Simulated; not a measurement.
# Molecular dynamics, with input and output: C4H10FGa (part 2 of 4)

Continued. System: C4H10FGa. Method: RKS BLYP-d4/6-31G*. The geometry comes from this level: PBE0-D4/def2-TZVP.

Geometry of the input (Å):
```
C  -1.3004  2.1404  -1.5671
C  -1.5382  1.0370  -0.5424
Ga 0.0715  0.0200  -0.0502
F  1.4664  0.4194  -1.0786
C  0.5061  -1.3326  1.3096
C  1.8767  -1.9793  1.1427
H  -0.8640  1.7474  -2.4873
H  -2.2327  2.6489  -1.8302
H  -0.6081  2.8968  -1.1912
H  -1.9769  1.4389  0.3775
H  -2.2708  0.3112  -0.9150
H  -0.2901  -2.0850  1.3031
H  0.4251  -0.8391  2.2854
H  2.6755  -1.2354  1.1485
H  2.0809  -2.6952  1.9444
H  1.9562  -2.5158  0.1947
```

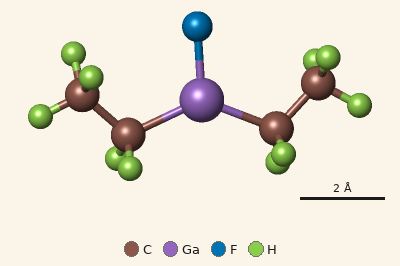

Fig. 1: The geometry at step 12 of the log (ball-and-stick view, seen at a tilt).

### Trajectory as extended XYZ, continued
```
16
Properties=species:S:1:pos:R:3:forces:R:3 step=4 time_fs=2.0 energy=-59399.11671 temperature=357.7
C    -1.2957    2.1297   -1.5658    0.6080   1.1016   2.2011
C    -1.5390    1.0197   -0.5407    0.4026   0.8127   0.3295
Ga    0.0770    0.0196   -0.0477   -0.3487  -0.1518  -0.0290
F     1.4593    0.4263   -1.0884    0.4226   0.1310  -0.2663
C     0.4973   -1.3438    1.2979   -0.2280   1.0890   0.6776
C     1.8620   -1.9594    1.1326    0.8850  -0.3188   0.4497
H    -0.8743    1.8356   -2.4601    1.1048  -1.2944  -2.3093
H    -2.2056    2.6176   -1.8254   -1.1966   0.8289  -0.1526
H    -0.5640    2.8960   -1.1862   -0.5941  -0.3003   0.0193
H    -1.9570    1.4611    0.3762    0.0108   0.0585   0.2515
H    -2.2962    0.3351   -0.8672   -0.6968  -0.8421  -0.4717
H    -0.3011   -2.0710    1.3498   -0.5103  -0.6574  -0.2521
H     0.3937   -0.8160    2.2760    0.2310  -0.0206  -0.1529
H     2.7080   -1.2391    1.2352   -0.4177  -0.1079  -0.5337
H     2.0370   -2.6572    1.9468    0.1042  -0.5795   0.5249
H     1.9376   -2.5652    0.2197    0.2231   0.2512  -0.2860
16
Properties=species:S:1:pos:R:3:forces:R:3 step=5 time_fs=2.5 energy=-59399.06579 temperature=329.7
C    -1.2942    2.1275   -1.5646    0.6891   1.1755   2.1688
C    -1.5390    1.0158   -0.5402    0.3706   0.8876   0.3565
Ga    0.0784    0.0195   -0.0471   -0.3912  -0.1760  -0.0699
F     1.4576    0.4281   -1.0909    0.4229   0.1320  -0.2541
C     0.4950   -1.3462    1.2953   -0.3650   1.2353   0.7820
C     1.8587   -1.9545    1.1302    1.0663  -0.5104   0.6157
H    -0.8713    1.8512   -2.4650    1.0904  -1.3424  -2.2731
H    -2.2051    2.6140   -1.8251   -1.1806   0.8528  -0.1149
H    -0.5555    2.8947   -1.1847   -0.7216  -0.3745   0.0154
H    -1.9522    1.4672    0.3777    0.0510   0.0160   0.1889
H    -2.3062    0.3365   -0.8577   -0.6575  -0.8224  -0.4721
H    -0.3068   -2.0710    1.3603   -0.4471  -0.6407  -0.2968
H     0.3868   -0.8100    2.2733    0.2833  -0.0717  -0.2389
H     2.7147   -1.2402    1.2545   -0.5644  -0.1737  -0.6591
H     2.0267   -2.6510    1.9504    0.0943  -0.5652   0.4764
H     1.9340   -2.5768    0.2241    0.2594   0.3778  -0.2248
16
Properties=species:S:1:pos:R:3:forces:R:3 step=6 time_fs=3.0 energy=-59399.04016 temperature=315.1
C    -1.2926    2.1255   -1.5630    0.7533   1.1845   1.8092
C    -1.5390    1.0119   -0.5395    0.2594   0.8980   0.3614
Ga    0.0797    0.0194   -0.0464   -0.4311  -0.1985  -0.1129
F     1.4561    0.4299   -1.0934    0.4221   0.1321  -0.2405
C     0.4927   -1.3483    1.2928   -0.5373   1.3167   0.8664
C     1.8556   -1.9497    1.1280    1.2208  -0.7480   0.8010
H    -0.8657    1.8636   -2.4753    0.9345  -1.2909  -1.9474
H    -2.2074    2.6124   -1.8251   -1.0470   0.8085  -0.0554
H    -0.5487    2.8925   -1.1832   -0.8070  -0.4152   0.0230
H    -1.9473    1.4733    0.3795    0.0892  -0.0337   0.1180
H    -2.3179    0.3361   -0.8493   -0.5392  -0.7307  -0.4380
H    -0.3136   -2.0726    1.3700   -0.3354  -0.5746  -0.3409
H     0.3807   -0.8042    2.2701    0.3270  -0.1155  -0.3024
H     2.7200   -1.2417    1.2722   -0.6806  -0.2169  -0.7706
H     2.0166   -2.6460    1.9551    0.0822  -0.5157   0.3859
H     1.9310   -2.5875    0.2279    0.2891   0.4998  -0.1568
16
Properties=species:S:1:pos:R:3:forces:R:3 step=7 time_fs=3.5 energy=-59399.02981 temperature=308.9
C    -1.2909    2.1237   -1.5610    0.7820   1.1515   1.2023
C    -1.5389    1.0083   -0.5388    0.0849   0.8561   0.3465
Ga    0.0810    0.0193   -0.0458   -0.4683  -0.2193  -0.1579
F     1.4545    0.4317   -1.0960    0.4203   0.1313  -0.2257
C     0.4902   -1.3502    1.2905   -0.7297   1.3397   0.9286
C     1.8528   -1.9451    1.1259    1.3379  -1.0183   0.9995
H    -0.8579    1.8729   -2.4903    0.6731  -1.1729  -1.4052
H    -2.2122    2.6128   -1.8253   -0.8146   0.7061   0.0198
H    -0.5438    2.8893   -1.1816   -0.8486  -0.4224   0.0412
H    -1.9422    1.4794    0.3817    0.1223  -0.0875   0.0453
H    -2.3308    0.3338   -0.8421   -0.3553  -0.5820  -0.3779
H    -0.3212   -2.0755    1.3789   -0.1875  -0.4697  -0.3849
H     0.3753   -0.7987    2.2662    0.3608  -0.1499  -0.3403
H     2.7236   -1.2437    1.2881   -0.7604  -0.2340  -0.8646
H     2.0067   -2.6423    1.9608    0.0706  -0.4399   0.2637
H     1.9288   -2.5969    0.2313    0.3125   0.6112  -0.0903
16
Properties=species:S:1:pos:R:3:forces:R:3 step=8 time_fs=4.0 energy=-59399.01977 temperature=302.9
C    -1.2890    2.1222   -1.5587    0.7542   1.0945   0.4652
C    -1.5388    1.0049   -0.5380   -0.1291   0.7797   0.3159
Ga    0.0823    0.0191   -0.0452   -0.5031  -0.2378  -0.2053
F     1.4530    0.4335   -1.0986    0.4174   0.1295  -0.2099
C     0.4876   -1.3518    1.2883   -0.9239   1.3146   0.9665
C     1.8502   -1.9407    1.1240    1.4092  -1.3056   1.2025
H    -0.8485    1.8794   -2.5086    0.3585  -1.0235  -0.7532
H    -2.2190    2.6148   -1.8254   -0.5145   0.5622   0.1024
H    -0.5409    2.8851   -1.1800   -0.8460  -0.3966   0.0689
H    -1.9367    1.4852    0.3839    0.1480  -0.1418  -0.0238
H    -2.3446    0.3302   -0.8357   -0.1277  -0.3975  -0.3024
H    -0.3292   -2.0796    1.3869   -0.0191  -0.3395  -0.4277
H     0.3708   -0.7935    2.2614    0.3839  -0.1732  -0.3507
H     2.7255   -1.2462    1.3019   -0.8001  -0.2236  -0.9384
H     1.9970   -2.6397    1.9671    0.0622  -0.3477   0.1222
H     1.9272   -2.6049    0.2345    0.3299   0.7064  -0.0324
16
Properties=species:S:1:pos:R:3:forces:R:3 step=9 time_fs=4.5 energy=-59398.99825 temperature=290.9
C    -1.2870    2.1209   -1.5564    0.6579   1.0213  -0.2910
C    -1.5387    1.0016   -0.5372   -0.3564   0.6876   0.2739
Ga    0.0836    0.0190   -0.0446   -0.5355  -0.2540  -0.2548
F     1.4516    0.4354   -1.1013    0.4137   0.1270  -0.1930
C     0.4848   -1.3531    1.2864   -1.1018   1.2530   0.9785
C     1.8479   -1.9365    1.1223    1.4283  -1.5944   1.4005
H    -0.8382    1.8834   -2.5287    0.0400  -0.8697  -0.0919
H    -2.2269    2.6183   -1.8253   -0.1828   0.3962   0.1835
H    -0.5401    2.8800   -1.1781   -0.7998  -0.3386   0.1053
H    -1.9309    1.4907    0.3862    0.1645  -0.1934  -0.0841
H    -2.3586    0.3256   -0.8300    0.1190  -0.1988  -0.2216
H    -0.3372   -2.0845    1.3939    0.1535  -0.1980  -0.4677
H     0.3672   -0.7888    2.2558    0.3960  -0.1844  -0.3331
H     2.7254   -1.2493    1.3135   -0.7975  -0.1851  -0.9899
H     1.9874   -2.6379    1.9737    0.0591  -0.2495  -0.0255
H     1.9265   -2.6112    0.2376    0.3417   0.7806   0.0110
16
Properties=species:S:1:pos:R:3:forces:R:3 step=10 time_fs=5.0 energy=-59398.96096 temperature=270.5
C    -1.2848    2.1198   -1.5541    0.4941   0.9300  -0.9864
C    -1.5387    0.9984   -0.5363   -0.5727   0.5959   0.2238
Ga    0.0849    0.0189   -0.0440   -0.5661  -0.2675  -0.3065
F     1.4502    0.4372   -1.1040    0.4092   0.1238  -0.1754
C     0.4818   -1.3542    1.2847   -1.2476   1.1658   0.9632
C     1.8459   -1.9327    1.1210    1.3914  -1.8710   1.5844
H    -0.8278    1.8854   -2.5491   -0.2479  -0.7266   0.5085
H    -2.2354    2.6226   -1.8247    0.1469   0.2260   0.2556
H    -0.5412    2.8740   -1.1760   -0.7119  -0.2494   0.1498
H    -1.9248    1.4957    0.3882    0.1710  -0.2391  -0.1320
H    -2.3724    0.3206   -0.8248    0.3618  -0.0052  -0.1442
H    -0.3449   -2.0898    1.3998    0.3157  -0.0575  -0.5029
H     0.3645   -0.7845    2.2494    0.3970  -0.1829  -0.2880
H     2.7235   -1.2529    1.3227   -0.7521  -0.1186  -1.0177
H     1.9780   -2.6366    1.9802    0.0628  -0.1540  -0.1679
H     1.9265   -2.6157    0.2408    0.3483   0.8304   0.0355
16
Properties=species:S:1:pos:R:3:forces:R:3 step=11 time_fs=5.5 energy=-59398.91100 temperature=243.2
C    -1.2826    2.1189   -1.5520    0.2756   0.8154  -1.5774
C    -1.5388    0.9954   -0.5354   -0.7590   0.5165   0.1681
Ga    0.0862    0.0187   -0.0434   -0.5951  -0.2778  -0.3600
F     1.4489    0.4391   -1.1066    0.4038   0.1199  -0.1571
C     0.4785   -1.3550    1.2831   -1.3493   1.0625   0.9202
C     1.8441   -1.9293    1.1199    1.2973  -2.1245   1.7471
H    -0.8180    1.8856   -2.5682   -0.4874  -0.6007   1.0111
H    -2.2435    2.6275   -1.8235    0.4479   0.0659   0.3132
H    -0.5440    2.8674   -1.1735   -0.5860  -0.1320   0.2017
H    -1.9182    1.5001    0.3898    0.1672  -0.2765  -0.1643
H    -2.3854    0.3155   -0.8201    0.5820   0.1688  -0.0759
H    -0.3519   -2.0953    1.4045    0.4558   0.0718  -0.5311
H     0.3628   -0.7806    2.2424    0.3874  -0.1690  -0.2171
H     2.7197   -1.2567    1.3294   -0.6643  -0.0253  -1.0211
H     1.9687   -2.6358    1.9863    0.0740  -0.0681  -0.2956
H     1.9275   -2.6181    0.2440    0.3501   0.8532   0.0383
16
Properties=species:S:1:pos:R:3:forces:R:3 step=12 time_fs=6.0 energy=-59398.85612 temperature=213.2
C    -1.2803    2.1181   -1.5502    0.0214   0.6740  -2.0477
C    -1.5391    0.9924   -0.5344   -0.9021   0.4565   0.1085
Ga    0.0874    0.0186   -0.0428   -0.6230  -0.2845  -0.4152
F     1.4477    0.4410   -1.1093    0.3977   0.1155  -0.1384
C     0.4750   -1.3556    1.2818   -1.3991   0.9513   0.8506
C     1.8427   -1.9262    1.1193    1.1478  -2.3464   1.8835
H    -0.8094    1.8844   -2.5849   -0.6726  -0.4928   1.4047
H    -2.2505    2.6326   -1.8215    0.7021  -0.0744   0.3531
H    -0.5482    2.8606   -1.1706   -0.4286   0.0085   0.2596
H    -1.9112    1.5039    0.3911    0.1532  -0.3039  -0.1795
H    -2.3969    0.3108   -0.8154    0.7667   0.3135  -0.0206
H    -0.3577   -2.1007    1.4079    0.5655   0.1824  -0.5507
H     0.3621   -0.7771    2.2348    0.3678  -0.1433  -0.1236
H     2.7144   -1.2606    1.3337   -0.5369   0.0927  -1.0004
H     1.9596   -2.6351    1.9917    0.0928   0.0033  -0.4019
H     1.9292   -2.6186    0.2473    0.3473   0.8476   0.0178
16
Properties=species:S:1:pos:R:3:forces:R:3 step=14 time_fs=7.0 energy=-59398.76817 temperature=165.1
C    -1.2757    2.1170   -1.5480   -0.5030   0.3244  -2.6258
C    -1.5401    0.9868   -0.5324   -1.0311   0.4069  -0.0179
Ga    0.0898    0.0182   -0.0417   -0.6766  -0.2861  -0.5290
F     1.4453    0.4448   -1.1148    0.3833   0.1052  -0.1002
C     0.4670   -1.3563    1.2795   -1.3313   0.7334   0.6453
C     1.8404   -1.9216    1.1190    0.7107  -2.6690   2.0666
H    -0.7973    1.8787   -2.6075   -0.8896  -0.3246   1.8823
H    -2.2590    2.6419   -1.8151    1.0326  -0.2744   0.3760
H    -0.5592    2.8473   -1.1627   -0.0630   0.3195   0.3795
H    -1.8962    1.5093    0.3925    0.0983  -0.3240  -0.1561
H    -2.4141    0.3040   -0.8063    0.9992   0.4952   0.0452
H    -0.3652   -2.1098    1.4107    0.6741   0.3286  -0.5592
H     0.3631   -0.7711    2.2190    0.3037  -0.0652   0.1121
H     2.7002   -1.2674    1.3353   -0.1886   0.3850  -0.8935
H     1.9421   -2.6336    1.9995    0.1520   0.0917  -0.5332
H     1.9352   -2.6134    0.2540    0.3293   0.7534  -0.0921
16
Properties=species:S:1:pos:R:3:forces:R:3 step=15 time_fs=7.5 energy=-59398.75029 temperature=155.4
C    -1.2735    2.1166   -1.5477   -0.7268   0.1388  -2.7393
C    -1.5410    0.9841   -0.5314   -1.0117   0.4191  -0.0816
Ga    0.0910    0.0180   -0.0412   -0.7027  -0.2803  -0.5870
F     1.4441    0.4467   -1.1176    0.3750   0.0993  -0.0810
C     0.4627   -1.3565    1.2786   -1.2147   0.6406   0.5215
C     1.8395   -1.9201    1.1195    0.4492  -2.7565   2.1118
H    -0.7943    1.8745   -2.6123   -0.9298  -0.2612   1.9827
H    -2.2597    2.6457   -1.8105    1.1016  -0.3296   0.3596
H    -0.5652    2.8416   -1.1575    0.1151   0.4615   0.4296
H    -1.8882    1.5108    0.3925    0.0598  -0.3166  -0.1190
H    -2.4193    0.3023   -0.8015    1.0394   0.5280   0.0548
H    -0.3666   -2.1133    1.4101    0.6685   0.3585  -0.5468
H     0.3648   -0.7684    2.2113    0.2622  -0.0199   0.2401
H     2.6922   -1.2695    1.3328    0.0096   0.5432  -0.8145
H     1.9339   -2.6325    2.0015    0.1911   0.1059  -0.5539
H     1.9393   -2.6080    0.2571    0.3143   0.6693  -0.1770
16
Properties=species:S:1:pos:R:3:forces:R:3 step=16 time_fs=8.0 energy=-59398.75577 temperature=158.4
C    -1.2715    2.1161   -1.5479   -0.8968  -0.0318  -2.7336
C    -1.5420    0.9815   -0.5304   -0.9360   0.4566  -0.1423
Ga    0.0921    0.0178   -0.0407   -0.7282  -0.2699  -0.6452
F     1.4431    0.4487   -1.1203    0.3661   0.0929  -0.0619
C     0.4581   -1.3564    1.2778   -1.0472   0.5683   0.3948
C     1.8386   -1.9191    1.1205    0.1847  -2.7848   2.1258
H    -0.7936    1.8698   -2.6124   -0.9284  -0.2112   1.9978
H    -2.2578    2.6486   -1.8050    1.1052  -0.3539   0.3258
H    -0.5709    2.8370   -1.1512    0.2669   0.5717   0.4621
H    -1.8802    1.5116    0.3923    0.0160  -0.2985  -0.0676
H    -2.4219    0.3019   -0.7967    1.0267   0.5210   0.0491
H    -0.3663   -2.1159    1.4082    0.6223   0.3575  -0.5234
H     0.3670   -0.7657    2.2042    0.2166   0.0228   0.3632
H     2.6842   -1.2704    1.3283    0.2012   0.6933  -0.7255
H     1.9261   -2.6312    2.0022    0.2355   0.0995  -0.5435
H     1.9443   -2.6011    0.2598    0.2955   0.5664  -0.2756
16
Properties=species:S:1:pos:R:3:forces:R:3 step=17 time_fs=8.5 energy=-59398.78504 temperature=174.4
C    -1.2696    2.1157   -1.5486   -0.9976  -0.1701  -2.6006
C    -1.5433    0.9790   -0.5295   -0.8053   0.5204  -0.1968
Ga    0.0933    0.0176   -0.0402   -0.7531  -0.2550  -0.7032
F     1.4420    0.4506   -1.1231    0.3564   0.0861  -0.0429
C     0.4532   -1.3563    1.2771   -0.8336   0.5234   0.2752
C     1.8378   -1.9187    1.1218   -0.0587  -2.7455   2.1073
H    -0.7951    1.8645   -2.6076   -0.8857  -0.1759   1.9270
H    -2.2532    2.6508   -1.7988    1.0439  -0.3468   0.2757
H    -0.5759    2.8338   -1.1438    0.3769   0.6344   0.4682
H    -1.8721    1.5116    0.3919   -0.0311  -0.2713  -0.0053
H    -2.4221    0.3027   -0.7917    0.9603   0.4742   0.0285
H    -0.3646   -2.1176    1.4050    0.5369   0.3255  -0.4893
H     0.3698   -0.7630    2.1980    0.1684   0.0572   0.4716
H     2.6767   -1.2697    1.3221    0.3655   0.8196  -0.6328
H     1.9189   -2.6297    2.0016    0.2842   0.0722  -0.5020
H     1.9499   -2.5928    0.2618    0.2725   0.4516  -0.3806
16
Properties=species:S:1:pos:R:3:forces:R:3 step=18 time_fs=9.0 energy=-59398.83459 temperature=201.6
C    -1.2680    2.1153   -1.5499   -1.0223  -0.2622  -2.3285
C    -1.5447    0.9766   -0.5286   -0.6223   0.6116  -0.2412
Ga    0.0944    0.0174   -0.0397   -0.7769  -0.2356  -0.7609
F     1.4410    0.4526   -1.1259    0.3459   0.0788  -0.0240
C     0.4482   -1.3561    1.2764   -0.5801   0.5112   0.1727
C     1.8371   -1.9189    1.1236   -0.2566  -2.6314   2.0531
H    -0.7987    1.8588   -2.5983   -0.7992  -0.1582   1.7643
H    -2.2461    2.6521   -1.7919    0.9187  -0.3080   0.2106
H    -0.5801    2.8321   -1.1353    0.4351   0.6388   0.4404
H    -1.8641    1.5110    0.3915   -0.0798  -0.2374   0.0639
H    -2.4200    0.3046   -0.7867    0.8407   0.3882  -0.0065
H    -0.3616   -2.1186    1.4007    0.4151   0.2636  -0.4456
H     0.3730   -0.7601    2.1929    0.1189   0.0774   0.5561
H     2.6701   -1.2669    1.3144    0.4814   0.9055  -0.5422
H     1.9123   -2.6279    1.9998    0.3363   0.0247  -0.4301
H     1.9562   -2.5834    0.2629    0.2450   0.3329  -0.4822
16
Properties=species:S:1:pos:R:3:forces:R:3 step=19 time_fs=9.5 energy=-59398.89671 temperature=235.5
C    -1.2665    2.1148   -1.5516   -0.9754  -0.3006  -1.9058
C    -1.5462    0.9744   -0.5277   -0.3912   0.7312  -0.2713
Ga    0.0954    0.0172   -0.0393   -0.7991  -0.2119  -0.8178
F     1.4401    0.4546   -1.1287    0.3347   0.0711  -0.0052
C     0.4431   -1.3558    1.2758   -0.2944   0.5344   0.0965
C     1.8362   -1.9195    1.1258   -0.3889  -2.4388   1.9573
H    -0.8042    1.8528   -2.5847   -0.6650  -0.1626   1.4999
H    -2.2368    2.6527   -1.7845    0.7321  -0.2377   0.1320
H    -0.5832    2.8319   -1.1258    0.4394   0.5822   0.3750
H    -1.8563    1.5098    0.3913   -0.1279  -0.1995   0.1351
H    -2.4159    0.3074   -0.7817    0.6702   0.2649  -0.0547
H    -0.3576   -2.1189    1.3953    0.2620   0.1748  -0.3937
H     0.3765   -0.7571    2.1892    0.0688   0.0786   0.6092
H     2.6647   -1.2620    1.3054    0.5322   0.9364  -0.4575
H     1.9066   -2.6262    1.9970    0.3903  -0.0422  -0.3298
H     1.9631   -2.5732    0.2628    0.2123   0.2196  -0.5692
16
Properties=species:S:1:pos:R:3:forces:R:3 step=20 time_fs=10.0 energy=-59398.95984 temperature=269.9
C    -1.2653    2.1142   -1.5537   -0.8729  -0.2839  -1.3253
C    -1.5478    0.9722   -0.5269   -0.1194   0.8783  -0.2835
Ga    0.0965    0.0169   -0.0389   -0.8193  -0.1843  -0.8739
F     1.4392    0.4565   -1.1314    0.3226   0.0629   0.0135
C     0.4380   -1.3553    1.2752    0.0139   0.5909   0.0533
C     1.8353   -1.9207    1.1283   -0.4438  -2.1701   1.8124
H    -0.8113    1.8463   -2.5676   -0.4785  -0.1947   1.1230
H    -2.2258    2.6527   -1.7768    0.4894  -0.1373   0.0422
H    -0.5852    2.8331   -1.1154    0.3956   0.4705   0.2732
H    -1.8488    1.5082    0.3914   -0.1737  -0.1609   0.2029
H    -2.4102    0.3109   -0.7768    0.4541   0.1084  -0.1143
H    -0.3529   -2.1188    1.3889    0.0853   0.0648  -0.3358
H     0.3802   -0.7539    2.1869    0.0184   0.0578   0.6264
H     2.6605   -1.2549    1.2953    0.5097   0.9033  -0.3798
H     1.9018   -2.6245    1.9934    0.4452  -0.1262  -0.2046
H     1.9705   -2.5624    0.2614    0.1735   0.1205  -0.6298
16
Properties=species:S:1:pos:R:3:forces:R:3 step=21 time_fs=10.5 energy=-59399.01038 temperature=297.3
C    -1.2642    2.1136   -1.5561   -0.7400  -0.2161  -0.5904
C    -1.5494    0.9703   -0.5261    0.1809   1.0490  -0.2753
Ga    0.0975    0.0167   -0.0385   -0.8368  -0.1531  -0.9289
F     1.4384    0.4585   -1.1342    0.3097   0.0543   0.0321
C     0.4328   -1.3548    1.2746    0.3328   0.6728   0.0468
C     1.8343   -1.9223    1.1313   -0.4203  -1.8359   1.6113
H    -0.8196    1.8394   -2.5477   -0.2373  -0.2597   0.6282
H    -2.2136    2.6523   -1.7690    0.2004  -0.0106  -0.0558
H    -0.5863    2.8355   -1.1043    0.3164   0.3169   0.1408
H    -1.8417    1.5062    0.3920   -0.2157  -0.1250   0.2619
H    -2.4034    0.3147   -0.7722    0.2028  -0.0738  -0.1823
H    -0.3481   -2.1186    1.3818   -0.1039  -0.0575  -0.2747
H     0.3838   -0.7505    2.1861   -0.0322   0.0147   0.6069
H     2.6575   -1.2456    1.2843    0.4163   0.8051  -0.3071
H     1.8981   -2.6231    1.9892    0.4991  -0.2235  -0.0601
H     1.9783   -2.5514    0.2585    0.1277   0.0426  -0.6534
```

Cost: the run behind this (16 atoms in its input) took 1.7 min (wall time) on 4 threads of Arm Neoverse V2. Launch command: `dft run in.yaml --threads 4 --pin off --events-out ev --progress --plain --max-ram 11315MiB`. The host was shared, and the program was a development build.
